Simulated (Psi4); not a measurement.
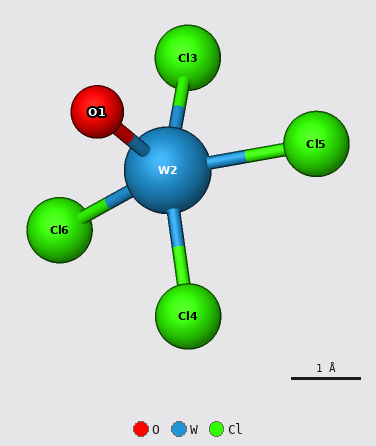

Figure 1. The structure (ball-and-stick view, seen at a tilt; atoms are numbered from 1 in the order of the input). Sticks mark near contacts.

**Run report: WCl4O, single-point calculation**

The run: single-point calculation of WCl4O, SMILES O=[W](Cl)(Cl)(Cl)Cl. Method and program: wB97X-V/def2-SVP, RKS, core potentials def2 (Psi4 1.11).

A bond length was changed on purpose from its optimised value.

## Input (run_ase.py)
```python
import numpy as np
from ase.calculators.psi4 import Psi4
from ase.io import read

mol = read('cl4ow.xyz')
calc = Psi4(atoms=mol, method='wb97x-v', basis='def2-SVP', memory='2200MB', num_threads=1, charge=0, multiplicity=1, label='cl4ow')
calc.psi4.set_options({'puream': True, 'e_convergence': 1e-09, 'd_convergence': 1e-08, 'scf_type': 'pk', 'dft_radial_points': 99, 'dft_spherical_points': 590})
mol.calc = calc

print(f'energy: {mol.get_potential_energy():.6f} eV')
```

## File cl4ow.xyz
```
6
Cl4OW
O     -0.011481    -1.995905     0.213065
W     -0.000510    -0.089070     0.009510
Cl     1.915280     0.567920     1.072290
Cl    -1.910010     0.350500    -1.170330
Cl     1.129180     0.249450    -1.950250
Cl    -1.123900     0.668360     1.852270
```

Hardware: 1 thread of AMD EPYC (Zen 3), 176 GiB of memory available, shared host.

Command:
```bash
python run_ase.py
```

## The program's output
```
=> Loading Basis Set <=

    Name: DEF2-SVP
    Role: ORBITAL
    Keyword: BASIS

    !!!  WARNING: ECP capability is in beta. Please check occupations closely.  !!!

         ---------------------------------------------------------
                                   SCF
                              RKS Reference
                        1 Threads,   2098 MiB Core
         ---------------------------------------------------------

  ==> Geometry <==

    Molecular point group: c1
    Full point group: C1

    Geometry (in Angstrom), charge = 0, multiplicity = 1:

       Center              X                  Y                   Z               Mass
    ------------   -----------------  -----------------  -----------------  -----------------
         O           -0.011750167407    -2.042700238927     0.218059580636    15.994914619570
         W           -0.000779167407    -0.135865238927     0.014504580636   183.950930920000
         CL           1.915010832593     0.521124761073     1.077284580636    34.968852682000
         CL          -1.910279167407     0.303704761073    -1.165335419364    34.968852682000
         CL           1.128910832593     0.202654761073    -1.945255419364    34.968852682000
         CL          -1.124169167407     0.621564761073     1.857264580636    34.968852682000

  Running in c1 symmetry.

  Rotational constants: A =      0.03835  B =      0.03835  C =      0.02446 [cm^-1]
  Rotational constants: A =   1149.65595  B =   1149.58490  C =    733.23634 [MHz]
  Nuclear repulsion =  601.623361978275398

  Charge       = 0
  Multiplicity = 1
  Electrons    = 90
  Nalpha       = 45
  Nbeta        = 45

  ==> Algorithm <==

  SCF Algorithm Type is PK.
  DIIS enabled.
  MOM disabled.
  Fractional occupation disabled.
  Guess Type is SAD.
  Energy threshold   = 1.00e-09
  Density threshold  = 1.00e-08
  Integral threshold = 1.00e-12

  ==> Primary Basis <==

  Basis Set: DEF2-SVP
    Blend: DEF2-SVP
    Number of shells: 50
    Number of basis functions: 118
    Number of Cartesian functions: 128
    Spherical Harmonics?: true
    Max angular momentum: 3

  Core potential: DEF2-SVP
    Number of shells: 4
    Number of ECP primitives: 10
    Number of ECP core electrons: 60
    Max angular momentum: 3

  ==> DFT Potential <==

   => LibXC <=

    Version 7.1.2

   => Composite Functional: WB97X-V <=

    wB97X-V Hyb-GGA Exchange-Correlation Functional

    Deriv               =              1
    GGA                 =           TRUE
    Meta                =          FALSE

    Exchange Hybrid     =           TRUE
    MP2 Hybrid          =          FALSE

   => Exchange-Correlation Functionals <=

    1.0000   wB97X-V range-separated functional

   => Exact (HF) Exchange <=

    0.8330            HF,LR [omega = 0.3000]
    0.1670               HF

   => LibXC Density Thresholds  <==

    XC_HYB_GGA_XC_WB97X_V:  1.00E-14

   => VV10 Non-Local Parameters <=

    VV10 B              =     6.0000E+00
    VV10 C              =     1.0000E-02

   => Molecular Quadrature <=

    Radial Scheme          =       TREUTLER
    Pruning Scheme         =           NONE
    Nuclear Scheme         =       TREUTLER

    Blocking Scheme        =         OCTREE
    BS radius alpha        =              1
    Pruning alpha          =              1
    Radial Points          =             99
    Spherical Points       =            590
    Total Points           =         333188
    Total Blocks           =           2565
    Max Points             =            256
    Max Functions          =            106
    Weights Tolerance      =       1.00E-15

  ==> Integral Setup <==

  Using in-core PK algorithm.
   Calculation information:
      Number of atoms:                   6
      Number of AO shells:              50
      Number of primitives:            103
      Number of atomic orbitals:       128
      Number of basis functions:       118

      Integral cutoff                 1.00e-12
      Number of threads:                 1

  Performing in-core PK
  Using 73952193 doubles for integral storage.
  We computed 584776 shell quartets total.
  Whereas there are 813450 unique shell quartets.

  Computing range-separated integrals for PK
  We computed 584776 wK shell quartets total.
  Whereas there are 813450 wK unique shell quartets.

  ==> DiskJK: Disk-Based J/K Matrices <==

    J tasked:                  Yes
    K tasked:                  Yes
    wK tasked:                 Yes
    Omega:               3.000E-01
    Memory [MiB]:             1479
    Schwarz Cutoff:          1E-12

  Cached 12.5% of DFT collocation blocks in 0.090 [GiB].

  Minimum eigenvalue in the overlap matrix is 7.5982527539E-03.
  Reciprocal condition number of the overlap matrix is 1.8748643495E-03.
    Using symmetric orthogonalization.

  ==> Pre-Iterations <==

  SCF Guess: Superposition of Atomic Densities via on-the-fly atomic UHF (no occupation information).

   -------------------------
    Irrep   Nso     Nmo
   -------------------------
     A        118     118
   -------------------------
    Total     118     118
   -------------------------

  ==> Iterations <==

                        Total Energy        Delta E     RMS |[F,P]|

   @RKS iter SAD: -1981.39532222819980   -1.98140e+03   0.00000e+00
   @RKS iter   1: -1981.46272575975877   -6.74035e-02   1.05575e-02 ADIIS/DIIS
   @RKS iter   2: -1972.89365815969700    8.56907e+00   3.15360e-02 ADIIS/DIIS
   @RKS iter   3: -1982.24375898113362   -9.35010e+00   2.89368e-03 ADIIS/DIIS
   @RKS iter   4: -1982.24149239853750    2.26658e-03   3.36269e-03 ADIIS/DIIS
   @RKS iter   5: -1982.30556112673162   -6.40687e-02   7.64554e-04 ADIIS/DIIS
   @RKS iter   6: -1982.30702262536010   -1.46150e-03   6.53834e-04 ADIIS/DIIS
   @RKS iter   7: -1982.30929916368018   -2.27654e-03   2.17766e-04 ADIIS/DIIS
   @RKS iter   8: -1982.30962544903150   -3.26285e-04   2.22752e-05 DIIS
   @RKS iter   9: -1982.30963134422450   -5.89519e-06   1.27621e-05 DIIS
   @RKS iter  10: -1982.30963285393318   -1.50971e-06   5.22883e-06 DIIS
   @RKS iter  11: -1982.30963318955469   -3.35622e-07   1.35410e-06 DIIS
   @RKS iter  12: -1982.30963322658840   -3.70337e-08   5.28603e-07 DIIS
   @RKS iter  13: -1982.30963324031336   -1.37250e-08   2.29154e-07 DIIS
   @RKS iter  14: -1982.30963324397885   -3.66549e-09   6.19446e-08 DIIS
   @RKS iter  15: -1982.30963324417735   -1.98497e-10   2.61145e-08 DIIS
   @RKS iter  16: -1982.30963324419599   -1.86446e-11   9.77177e-09 DIIS
  Energy and wave function converged.

  ==> Post-Iterations <==

   Electrons on quadrature grid:
      Ntotal   =   90.0000010418 ; deviation = 1.042e-06

    Orbital Energies [Eh]
    ---------------------

    Doubly Occupied:

       1A   -101.534102     2A   -101.534086     3A   -101.534074
       4A   -101.534066     5A    -19.304634     6A     -9.599171
       7A     -9.599160     8A     -9.599152     9A     -9.599150
      10A     -7.357600    11A     -7.357578    12A     -7.357569
      13A     -7.357563    14A     -7.352934    15A     -7.352930
      16A     -7.352925    17A     -7.352922    18A     -7.352578
      19A     -7.352566    20A     -7.352558    21A     -7.352554
      22A     -3.297746    23A     -1.933013    24A     -1.933012
      25A     -1.926339    26A     -1.061584    27A     -1.002089
      28A     -0.976954    29A     -0.970474    30A     -0.970465
      31A     -0.584696    32A     -0.581140    33A     -0.562809
      34A     -0.550758    35A     -0.550751    36A     -0.536237
      37A     -0.499490    38A     -0.499489    39A     -0.488839
      40A     -0.455054    41A     -0.455051    42A     -0.452113
      43A     -0.439334    44A     -0.439327    45A     -0.424243

    Virtual:

      46A     -0.121978    47A     -0.078301    48A     -0.078289
      49A     -0.035437    50A      0.008274    51A      0.083074
      52A      0.125546    53A      0.131183    54A      0.131186
      55A      0.190250    56A      0.321990    57A      0.345274
      58A      0.345284    59A      0.366038    60A      0.366734
      61A      0.547298    62A      0.547301    63A      0.602406
      64A      0.645240    65A      0.645250    66A      0.680192
      67A      0.750294    68A      0.759836    69A      0.766991
      70A      0.767010    71A      0.769910    72A      0.769939
      73A      0.770530    74A      0.811622    75A      0.836174
      76A      0.836176    77A      0.842311    78A      0.845718
      79A      0.849488    80A      0.849495    81A      0.856418
      82A      0.863501    83A      0.889839    84A      0.892793
      85A      0.910724    86A      0.910740    87A      0.977992
      88A      0.984032    89A      1.003212    90A      1.003231
      91A      1.032772    92A      1.092474    93A      1.119858
      94A      1.119858    95A      1.149097    96A      1.155105
      97A      1.210918    98A      1.210923    99A      1.259053
     100A      1.259058   101A      1.275345   102A      1.281504
     103A      1.327623   104A      1.327625   105A      1.343382
     106A      1.372014   107A      1.427104   108A      1.534531
     109A      1.729079   110A      1.771007   111A      1.771076
     112A      2.708415   113A      2.744588   114A      2.816728
     115A      2.816731   116A      3.148473   117A     68.092024
     118A    575.955325

    Final Occupation by Irrep:
              A
    DOCC [    45 ]
    NA   [    45 ]
    NB   [    45 ]

  @RKS Final Energy: -1982.30963324419599

   => Energetics <=

    Nuclear Repulsion Energy =            601.6233619782753976
    One-Electron Energy =               -3955.3642641714873207
    Two-Electron Energy =                1467.2671013895301257
    DFT Exchange-Correlation Energy =     -96.1920110926040763
    Empirical Dispersion Energy =           0.0000000000000000
    VV10 Nonlocal Energy =                  0.3561786520897838
    Total Energy =                      -1982.3096332441959930

Computation Completed

Properties will be evaluated at   0.000000,   0.000000,   0.000000 [a0]

Properties computed using the SCF density matrix

 Multipole Moments:

 ------------------------------------------------------------------------------------
     Multipole            Electronic (a.u.)      Nuclear  (a.u.)        Total (a.u.)
 ------------------------------------------------------------------------------------

 L = 1.  Multiply by 2.5417464519 to convert [e a0] to [Debye]
 Dipole X            :         -0.1020910            0.1060834            0.0039924
 Dipole Y            :        -17.8124879           18.5006427            0.6881548
 Dipole Z            :          1.9016228           -1.9750808           -0.0734580
 Magnitude           :                                                    0.6920759

 ------------------------------------------------------------------------------------

	total time  =        102 seconds =       1.70 minutes
```

## Standard output
```
energy: -53941.392650 eV
```

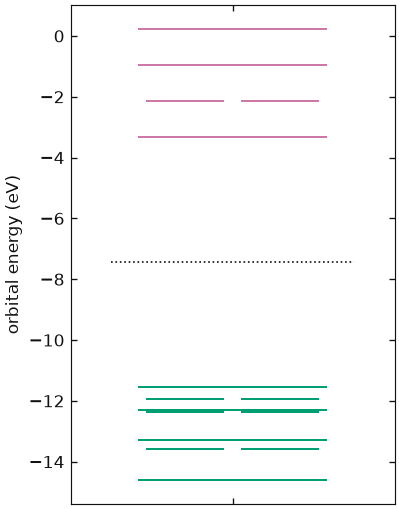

Figure 2. Orbital energies near the frontier; the dotted line parts filled from empty levels, and levels within 0.02 eV of each other stand side by side. Highest filled −11.54 eV, lowest empty −3.32 eV, 8.22 eV apart.

## Key numbers

```tsv
quantity	value
outcome	converged
total energy	−1982.309633 hartree
basis functions	118
HOMO	−11.54 eV
LUMO	−3.32 eV
dipole moment	1.76 D
wall time	1.7 min
peak memory	0.89 GiB
```
